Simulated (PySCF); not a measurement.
## Run report: Sn₂Cl₄ (charge −1), geometry relaxation (part 1 of 2)

The run: geometry relaxation of Sn₂Cl₄, charge −1, multiplicity 2. Method and program: PBE-D3(BJ)/ma-def2-SVP geometry optimisation, gas phase (PySCF 2.14.0).

The run did not end well.

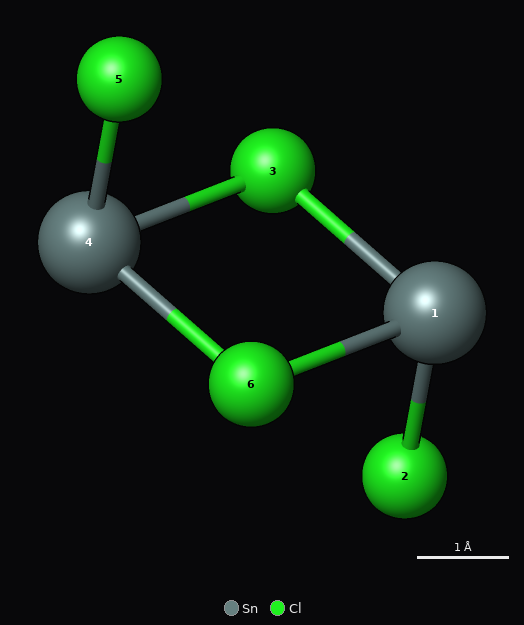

**Figure 1.** The structure as given in the input (ball-and-stick view, seen at a tilt; atoms are numbered from 1 in the order of the input). Sticks mark near contacts. Bond lengths as drawn: Cl–Sn 2.43 to 2.67 Å.

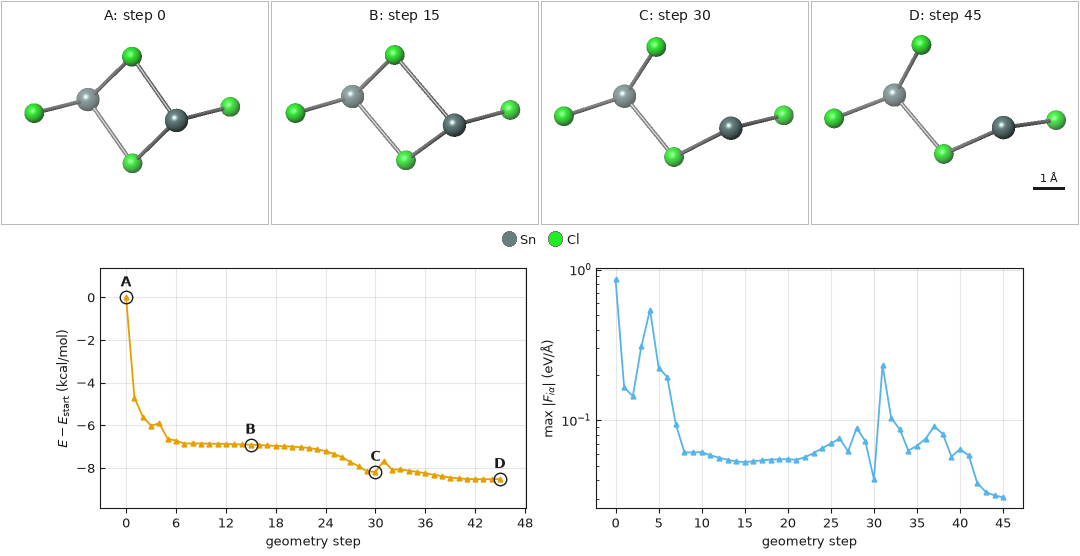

**Figure 2.** Frames of the relaxation (ball-and-stick view, seen at a tilt) above the curves, on which the letters mark them (steps are counted from 0).

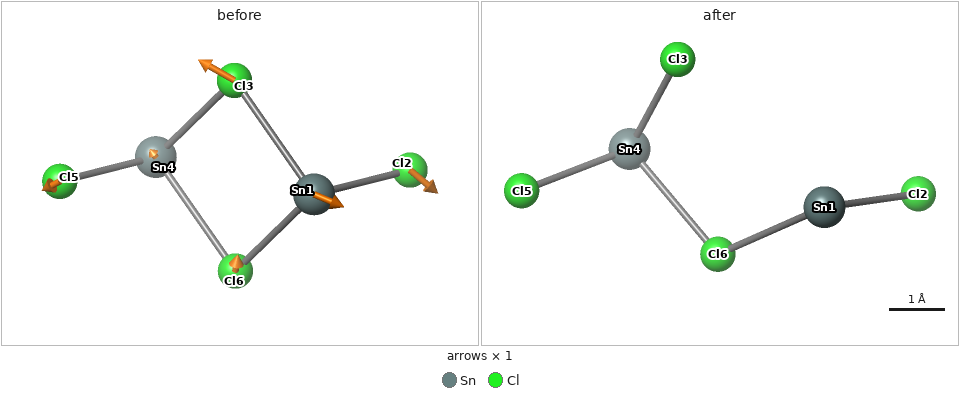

**Figure 3.** Before (left) and after (right) the relaxation, at one scale (ball-and-stick view, seen at a tilt). The orange arrows give the displacements, at true length. The relaxation stopped without meeting its thresholds, so the last structure isn't shown to be converged. The energy falls by 8.52 kcal/mol in 45 geometry steps. Largest force component: 0.86 eV/Å at the start, 0.031 eV/Å at the end. Cl3 moves most after the best rigid fit: 0.77 Å. Largest moves by element: Cl 0.77 Å, Sn 0.61 Å. Distances before and after: Sn1–Cl3 2.667 → 3.913 Å, Cl3–Sn4 2.660 → 2.486 Å, Sn1–Cl2 2.432 → 2.520 Å, Sn4–Cl5 2.432 → 2.502 Å. Bonds break: Sn1–Cl3 (2.67 → 3.91 Å). Among the angles that change: Sn1–Cl6–Sn4 94.6° → 114.6°, Cl3–Sn4–Cl6 85.4° → 91.8°, Cl3–Sn4–Cl5 92.9° → 97.3°. (Atoms are counted from 1 in the order of the input.)

These pictures come from the run below.

The input
```
{"job": {"xc": "PBE", "basis": "ma-def2-SVP", "d3": "d3bj", "grid": 1, "kind": "geom"}, "charge": -1, "multiplicity": 2}
Sn     0.434980     0.320111     1.874686
Cl    -1.751280    -0.384285     2.673373
Cl     0.602449    -1.696595     0.138069
Sn    -0.432713    -0.319168    -1.888749
Cl     1.753137     0.385677    -2.688111
Cl    -0.599578     1.697753    -0.152303
```

The first line tells a small driver script what to run in PySCF; the rest is the geometry in Å.

Launched with:
```bash
OMP_NUM_THREADS=1 python <driver script> task.json out
```

Output
```
step   0  E = -2268.41849160  max force = 0.016751
step   1  E = -2268.42596479  max force = 0.003212
step   2  E = -2268.42740137  max force = 0.002803
step   3  E = -2268.42806600  max force = 0.006006
step   4  E = -2268.42789366  max force = 0.010528
step   5  E = -2268.42905419  max force = 0.004348
step   6  E = -2268.42917592  max force = 0.003761
step   7  E = -2268.42940363  max force = 0.001826
step   8  E = -2268.42939486  max force = 0.001191
step   9  E = -2268.42940036  max force = 0.001191
step  10  E = -2268.42940954  max force = 0.001195
step  11  E = -2268.42942168  max force = 0.001139
step  12  E = -2268.42943655  max force = 0.001099
step  13  E = -2268.42945338  max force = 0.001064
step  14  E = -2268.42947241  max force = 0.001039
step  15  E = -2268.42949388  max force = 0.001025
step  16  E = -2268.42951780  max force = 0.001040
step  17  E = -2268.42954395  max force = 0.001055
step  18  E = -2268.42957194  max force = 0.001066
step  19  E = -2268.42960136  max force = 0.001072
step  20  E = -2268.42963189  max force = 0.001073
step  21  E = -2268.42967639  max force = 0.001064
step  22  E = -2268.42973561  max force = 0.001107
step  23  E = -2268.42982856  max force = 0.001176
step  24  E = -2268.42996941  max force = 0.001267
step  25  E = -2268.43017068  max force = 0.001363
step  26  E = -2268.43043205  max force = 0.001472
step  27  E = -2268.43079031  max force = 0.001210
step  28  E = -2268.43109575  max force = 0.001729
step  29  E = -2268.43148407  max force = 0.001411
step  30  E = -2268.43152154  max force = 0.000789
step  31  E = -2268.43070485  max force = 0.004502
step  32  E = -2268.43134853  max force = 0.002015
step  33  E = -2268.43133567  max force = 0.001691
step  34  E = -2268.43142662  max force = 0.001223
step  35  E = -2268.43151875  max force = 0.001317
step  36  E = -2268.43162052  max force = 0.001466
step  37  E = -2268.43173396  max force = 0.001772
step  38  E = -2268.43183373  max force = 0.001575
step  39  E = -2268.43194421  max force = 0.001117
step  40  E = -2268.43199975  max force = 0.001251
step  41  E = -2268.43205228  max force = 0.001136
step  42  E = -2268.43206067  max force = 0.000745
step  43  E = -2268.43206126  max force = 0.000650
step  44  E = -2268.43206133  max force = 0.000616
step  45  E = -2268.43206128  max force = 0.000599
optimisation not converged
```

Trajectory as extended XYZ (Å, eV, eV/Å), 34 of the 46 frames kept, from step=0 to step=45
```
6
Properties=species:S:1:pos:R:3:forces:R:3 step=0 energy=-61726.81123
Sn    0.4350    0.3201    1.8747    0.8608   0.3671   0.6020
Cl   -1.7513   -0.3843    2.6734   -0.6729  -0.2142   0.2504
Cl    0.6025   -1.6966    0.1381    0.0311  -0.0619  -0.0038
Sn   -0.4327   -0.3192   -1.8887   -0.8614  -0.3672  -0.6017
Cl    1.7531    0.3857   -2.6881    0.6738   0.2143  -0.2509
Cl   -0.5996    1.6978   -0.1523   -0.0314   0.0618   0.0039
6
Properties=species:S:1:pos:R:3:forces:R:3 step=1 energy=-61727.01459
Sn    0.4370    0.3775    1.9860   -0.1094   0.0134   0.1652
Cl   -1.8246   -0.4213    2.7626    0.0795   0.1023   0.0462
Cl    0.5714   -1.6335    0.1683   -0.0011   0.1001  -0.0892
Sn   -0.4444   -0.3853   -2.0061    0.0431  -0.0186  -0.1305
Cl    1.8016    0.4139   -2.7840    0.0114  -0.0738  -0.0856
Cl   -0.5340    1.6522   -0.1699   -0.0235  -0.1234   0.0939
6
Properties=species:S:1:pos:R:3:forces:R:3 step=3 energy=-61727.07176
Sn    0.3567    0.4984    2.0673   -0.3088  -0.0033   0.0644
Cl   -1.8811   -0.3366    2.9794    0.2342   0.0881  -0.1022
Cl    0.6484   -1.5551    0.0400   -0.0367  -0.0969  -0.0905
Sn   -0.3628   -0.4369   -2.0733   -0.1527  -0.1393   0.1290
Cl    1.8618    0.2122   -2.9534    0.2411   0.1374  -0.1199
Cl   -0.6175    1.6206   -0.1032    0.0229   0.0140   0.1192
6
Properties=species:S:1:pos:R:3:forces:R:3 step=4 energy=-61727.06707
Sn    0.2807    0.5107    2.0854   -0.1689  -0.0282   0.3092
Cl   -1.9284   -0.3247    3.0745    0.1855   0.0496  -0.1337
Cl    0.6647   -1.6283   -0.1432    0.2286  -0.3839   0.4270
Sn   -0.2962   -0.4403   -2.0568   -0.1310   0.2910  -0.5414
Cl    1.9498    0.2682   -2.9686   -0.0561   0.0457   0.0061
Cl   -0.6664    1.6159   -0.0344   -0.0582   0.0257  -0.0673
6
Properties=species:S:1:pos:R:3:forces:R:3 step=5 energy=-61727.09865
Sn    0.2504    0.4613    2.1006    0.0371   0.0494   0.1181
Cl   -1.9421   -0.3187    3.0706   -0.0366  -0.0258  -0.0541
Cl    0.6859   -1.6906   -0.1109   -0.0191   0.0192  -0.0068
Sn   -0.2795   -0.4168   -2.0770    0.2236   0.0391  -0.1360
Cl    1.9634    0.3463   -3.0093   -0.1850  -0.0290   0.0910
Cl   -0.6738    1.6201   -0.0171   -0.0199  -0.0528  -0.0122
6
Properties=species:S:1:pos:R:3:forces:R:3 step=7 energy=-61727.10816
Sn    0.2377    0.4860    2.1446   -0.0637   0.0354  -0.0091
Cl   -2.0185   -0.2936    2.9546    0.0416   0.0254  -0.0330
Cl    0.6349   -1.6902   -0.0539    0.0100  -0.0229  -0.0481
Sn   -0.2318   -0.4228   -2.0840   -0.0469  -0.0517   0.0939
Cl    1.9970    0.3216   -2.9550    0.0438   0.0298   0.0161
Cl   -0.6153    1.6008   -0.0496    0.0153  -0.0160  -0.0198
6
Properties=species:S:1:pos:R:3:forces:R:3 step=8 energy=-61727.10792
Sn    0.2419    0.4890    2.1344    0.0036   0.0612  -0.0066
Cl   -2.0140   -0.2790    2.9259   -0.0155   0.0016   0.0012
Cl    0.6377   -1.7018   -0.0590    0.0073  -0.0356  -0.0254
Sn   -0.2417   -0.4345   -2.0742   -0.0011  -0.0186   0.0568
Cl    1.9969    0.3318   -2.9107   -0.0054   0.0064   0.0059
Cl   -0.6167    1.5962   -0.0595    0.0110  -0.0150  -0.0319
6
Properties=species:S:1:pos:R:3:forces:R:3 step=10 energy=-61727.10832
Sn    0.2463    0.5051    2.1282    0.0193   0.0614   0.0268
Cl   -2.0140   -0.2585    2.9079   -0.0244  -0.0002   0.0125
Cl    0.6416   -1.7163   -0.0538    0.0143  -0.0462  -0.0115
Sn   -0.2479   -0.4529   -2.0574    0.0052   0.0038   0.0235
Cl    1.9858    0.3335   -2.8918   -0.0153  -0.0077  -0.0005
Cl   -0.6076    1.5908   -0.0763    0.0009  -0.0111  -0.0508
6
Properties=species:S:1:pos:R:3:forces:R:3 step=11 energy=-61727.10865
Sn    0.2470    0.5117    2.1263    0.0109   0.0586   0.0334
Cl   -2.0147   -0.2511    2.9070   -0.0163   0.0031   0.0092
Cl    0.6416   -1.7207   -0.0495    0.0133  -0.0411  -0.0155
Sn   -0.2480   -0.4589   -2.0539    0.0023   0.0028   0.0254
Cl    1.9836    0.3297   -2.8906   -0.0113  -0.0081  -0.0012
Cl   -0.6055    1.5911   -0.0824    0.0011  -0.0153  -0.0513
6
Properties=species:S:1:pos:R:3:forces:R:3 step=12 energy=-61727.10906
Sn    0.2475    0.5191    2.1247    0.0035   0.0565   0.0376
Cl   -2.0154   -0.2421    2.9070   -0.0097   0.0058   0.0059
Cl    0.6415   -1.7250   -0.0448    0.0125  -0.0367  -0.0196
Sn   -0.2480   -0.4657   -2.0508    0.0001   0.0027   0.0289
Cl    1.9816    0.3246   -2.8896   -0.0079  -0.0085  -0.0017
Cl   -0.6031    1.5908   -0.0896    0.0015  -0.0199  -0.0511
6
Properties=species:S:1:pos:R:3:forces:R:3 step=14 energy=-61727.11003
Sn    0.2478    0.5360    2.1225   -0.0057   0.0534   0.0436
Cl   -2.0176   -0.2207    2.9068   -0.0018   0.0089   0.0017
Cl    0.6413   -1.7332   -0.0349    0.0122  -0.0316  -0.0260
Sn   -0.2477   -0.4807   -2.0442   -0.0032   0.0048   0.0351
Cl    1.9784    0.3120   -2.8880   -0.0031  -0.0088  -0.0024
Cl   -0.5980    1.5883   -0.1055    0.0016  -0.0267  -0.0520
6
Properties=species:S:1:pos:R:3:forces:R:3 step=15 energy=-61727.11062
Sn    0.2476    0.5451    2.1219   -0.0081   0.0524   0.0457
Cl   -2.0190   -0.2090    2.9067    0.0000   0.0096   0.0004
Cl    0.6414   -1.7371   -0.0299    0.0125  -0.0307  -0.0284
Sn   -0.2475   -0.4884   -2.0408   -0.0041   0.0068   0.0376
Cl    1.9771    0.3049   -2.8874   -0.0018  -0.0088  -0.0026
Cl   -0.5955    1.5862   -0.1138    0.0015  -0.0293  -0.0527
6
Properties=species:S:1:pos:R:3:forces:R:3 step=16 energy=-61727.11127
Sn    0.2472    0.5542    2.1216   -0.0094   0.0518   0.0475
Cl   -2.0206   -0.1972    2.9066    0.0009   0.0099  -0.0004
Cl    0.6418   -1.7407   -0.0250    0.0130  -0.0305  -0.0306
Sn   -0.2472   -0.4959   -2.0373   -0.0046   0.0089   0.0396
Cl    1.9760    0.2976   -2.8869   -0.0011  -0.0086  -0.0026
Cl   -0.5930    1.5837   -0.1221    0.0013  -0.0314  -0.0535
```

The PBE-D3(BJ)/ma-def2-SVP geometry optimisation behind this (6 atoms in its input) lasted 17 min of wall time on one thread of Intel Xeon Platinum 8375C, with a peak memory of 0.52 GiB. The host was shared with other jobs, which can slow a run.
